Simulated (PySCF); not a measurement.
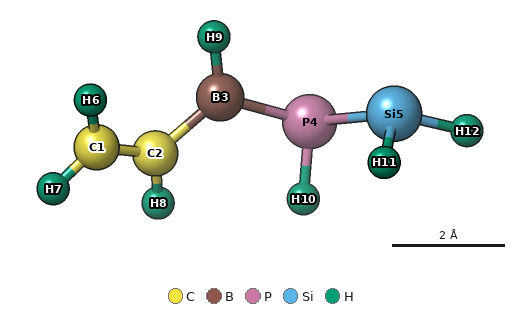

The input geometry (ball-and-stick view, seen at a tilt; atoms are numbered from 1 in the order of the input).

Energy and gradient calculation, with input and output: C₂H₇BPSi

C₂H₇BPSi, multiplicity 2, computed with HF/STO-3G, UHF (PySCF 2.14.0).

The geometry comes from this level: GFN2-xTB. Figures and captions count atoms from 1; the log counts them from 0 in places.

### The input (calc.py)
```python
# C=CBP[SiH2]
import pyscf.grad
from pyscf import gto, scf

mol = gto.M(
    atom='''
C     -1.582530     1.604790     1.244500
C     -1.268740     0.835380     0.201760
B      0.141540     0.753130    -0.417800
P      0.599040    -0.634910    -1.556910
Si     2.287330    -1.665630    -0.552550
H     -0.852340     2.257290     1.696220
H     -2.563060     1.609080     1.696270
H     -2.053950     0.192440    -0.190340
H      0.943860     1.588520    -0.226860
H     -0.402300    -1.548690    -1.251810
H      2.030120    -2.230580     0.782260
H      2.721030    -2.760820    -1.424740
''',
    basis='sto-3g',
    verbose=3,
    charge=0,
    max_memory=1860,
    spin=1,
)

hf = scf.UHF(mol)
hf.conv_tol = 1e-10
hf.kernel()
if not hf.converged:
    hf = hf.newton().run(hf.mo_coeff, hf.mo_occ)

e_tot = hf.e_tot
print(f'total energy: {e_tot:.8f} hartree')
grad = hf.Gradients().kernel()
hf.analyze()
```

Command:
```bash
OMP_NUM_THREADS=1 python calc.py
```

### The program's output
```
WARN: HOMO -0.0613599649072323 >= LUMO -0.0613599649072323

converged SCF energy = -725.696167394956  <S^2> = 0.75333878  2S+1 = 2.003336
total energy: -725.69616739 hartree
--------------- UHF gradients ---------------
         x                y                z
0 C    -0.0096704737     0.0143490664     0.0228479524
1 C     0.0128381159    -0.0139737384    -0.0160821911
2 B    -0.0117493303     0.0025458767     0.0002501608
3 P    -0.0011960961     0.0137586181    -0.0041965710
4 Si    -0.0044244749     0.0107949862    -0.0009901906
5 H    -0.0019633663    -0.0041247005    -0.0032460302
6 H     0.0036264934     0.0001482601    -0.0027850696
7 H    -0.0020380553    -0.0014087350    -0.0014295245
8 H     0.0084657984     0.0054615467    -0.0029780249
9 H    -0.0037442287    -0.0059410148     0.0004794275
10 H     0.0021606868    -0.0080944076     0.0216946811
11 H     0.0076949309    -0.0135157578    -0.0135646200
----------------------------------------------
**** MO energy ****
                             alpha | beta                alpha | beta
MO #1   energy= -78.8730010321249  | -78.8730233587643  occ= 1 | 1
MO #2   energy= -67.9163955804783  | -67.9066814564045  occ= 1 | 1
MO #3   energy= -11.0301951232529  | -11.030162248476   occ= 1 | 1
MO #4   energy= -10.9877167076715  | -10.9877713826724  occ= 1 | 1
MO #5   energy= -7.37294147295717  | -7.37299501434295  occ= 1 | 1
MO #6   energy= -7.19628969833646  | -7.19627206002041  occ= 1 | 1
MO #7   energy= -5.92039081610398  | -5.90324002514999  occ= 1 | 1
MO #8   energy= -5.0209271347512   | -5.02082846646037  occ= 1 | 1
MO #9   energy= -5.02010613671717  | -5.02056806292157  occ= 1 | 1
MO #10  energy= -5.01816706663096  | -5.01835683216724  occ= 1 | 1
MO #11  energy= -3.95728698328412  | -3.93165130155044  occ= 1 | 1
MO #12  energy= -3.93997109732675  | -3.93065441690967  occ= 1 | 1
MO #13  energy= -3.93877349274912  | -3.91343527112926  occ= 1 | 1
MO #14  energy= -0.979815220758679 | -0.979849489079069 occ= 1 | 1
MO #15  energy= -0.81009167330441  | -0.802565284294067 occ= 1 | 1
MO #16  energy= -0.736030781300684 | -0.731206186662383 occ= 1 | 1
MO #17  energy= -0.64895678654154  | -0.624757647587779 occ= 1 | 1
MO #18  energy= -0.61753460381493  | -0.590640237333721 occ= 1 | 1
MO #19  energy= -0.546917084031163 | -0.543168300973315 occ= 1 | 1
MO #20  energy= -0.517309233284116 | -0.516745061156988 occ= 1 | 1
MO #21  energy= -0.432401431305918 | -0.427216133672913 occ= 1 | 1
MO #22  energy= -0.423171517085504 | -0.41221973800052  occ= 1 | 1
MO #23  energy= -0.399260494135404 | -0.392160162133135 occ= 1 | 1
MO #24  energy= -0.341582181870811 | -0.334263414813642 occ= 1 | 1
MO #25  energy= -0.334130549679503 | -0.329026159352421 occ= 1 | 1
MO #26  energy= -0.2500407248123   | -0.241125542876479 occ= 1 | 1
MO #27  energy= -0.233637683390829 | 0.204819696863668  occ= 1 | 0
MO #28  energy= 0.206253891409461  | 0.231704914247635  occ= 0 | 0
MO #29  energy= 0.376494067676274  | 0.387023437125086  occ= 0 | 0
MO #30  energy= 0.441704609893329  | 0.454881706053995  occ= 0 | 0
MO #31  energy= 0.514695110091627  | 0.531816413305431  occ= 0 | 0
MO #32  energy= 0.546265614508423  | 0.574160031794061  occ= 0 | 0
MO #33  energy= 0.572884198985556  | 0.59758633447856   occ= 0 | 0
MO #34  energy= 0.615500422157049  | 0.629015350936806  occ= 0 | 0
MO #35  energy= 0.670260106067356  | 0.671926171218592  occ= 0 | 0
MO #36  energy= 0.697912640613347  | 0.698018251576231  occ= 0 | 0
MO #37  energy= 0.721401024543019  | 0.721367610897731  occ= 0 | 0
MO #38  energy= 0.820470457762197  | 0.820805903393209  occ= 0 | 0
MO #39  energy= 0.963306560414329  | 0.963256584207539  occ= 0 | 0
MO #40  energy= 1.03726443149482   | 1.03723648863969   occ= 0 | 0

To work with the spin densities directly, `use mulliken_meta_spin()` only printing them here.

 ** Mulliken spin pop alpha/beta on meta-lowdin orthogonal AOs **
 ** Mulliken Spin Density (per atom)  **
spin density of  0 C =      0.00133
spin density of  1 C =     -0.00173
spin density of  2 B =     -0.00335
spin density of  3 P =     -0.01165
spin density of  4 Si =      1.01505
spin density of  5 H =     -0.00007
spin density of  6 H =     -0.00011
spin density of  7 H =      0.00007
spin density of  8 H =     -0.00011
spin density of  9 H =      0.02462
spin density of  10 H =     -0.00636
spin density of  11 H =     -0.01769
 ** Mulliken pop alpha/beta on meta-lowdin orthogonal AOs **
 ** Mulliken atomic charges   ( Nelec_alpha | Nelec_beta ) **
charge of  0C =     -0.04025  (     3.02079      3.01946 )
charge of  1C =     -0.10309  (     3.05068      3.05241 )
charge of  2B =      0.01420  (     2.49122      2.49458 )
charge of  3P =      0.13177  (     7.42829      7.43994 )
charge of  4Si =      0.35649  (     7.32928      6.31423 )
charge of  5H =      0.03688  (     0.48152      0.48159 )
charge of  6H =      0.03613  (     0.48188      0.48199 )
charge of  7H =      0.02381  (     0.48813      0.48806 )
charge of  8H =     -0.06658  (     0.53323      0.53335 )
charge of  9H =     -0.10392  (     0.56427      0.53965 )
charge of  10H =     -0.14166  (     0.56765      0.57401 )
charge of  11H =     -0.14377  (     0.56304      0.58073 )
Dipole moment(X, Y, Z, Debye):  0.27375,  0.01048,  0.93757
```

### Results in brief

```json
{"quantity": "outcome", "value": "converged"}
{"quantity": "total energy", "value": "−725.696167 hartree"}
{"quantity": "basis functions", "value": "40"}
{"quantity": "largest force", "value": "1.474 eV/Å"}
{"quantity": "⟨S²⟩", "value": "0.753"}
{"quantity": "dipole moment", "value": "0.98 D"}
{"quantity": "hardware", "value": "1 thread of Arm Neoverse V2, 24 GiB of memory available, shared host"}
{"quantity": "wall time", "value": "2.2 s"}
{"quantity": "peak memory", "value": "0.12 GiB"}
```
